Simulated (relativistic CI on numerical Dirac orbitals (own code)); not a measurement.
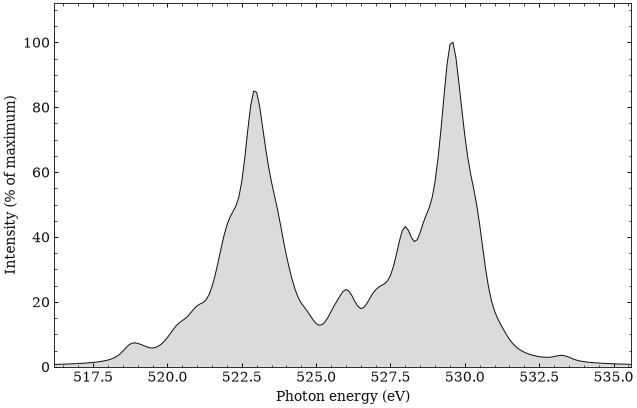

Computed core-level spectrum (absorption) of an ion of charge +4 in a field of Td symmetry with 10Dq = −10,600 cm⁻¹. Multiplet model: relativistic Dirac–Coulomb–Breit theory, one configuration a step, Slater integrals scaled by 0.7, 300 K, Voigt broadening (Lorentzian 0.6 eV, Gaussian 0.3 eV full widths), computed with a radial Dirac CI code.

Question: Which element and which edge or line is it?

Answer: L₂,₃ X-ray absorption of V⁴⁺, initial configuration [Ar] 3d. The main maxima lie at 518.9 eV (7), 522.9 eV (85), 526.0 eV (24), 528.0 eV (43) and 529.6 eV (100), heights in % of the largest; the centroid is at 526.1 eV. The ground state has S = 0.50.

Caveat: free-ion energies, so absolute edge positions are off by a few eV from solids.
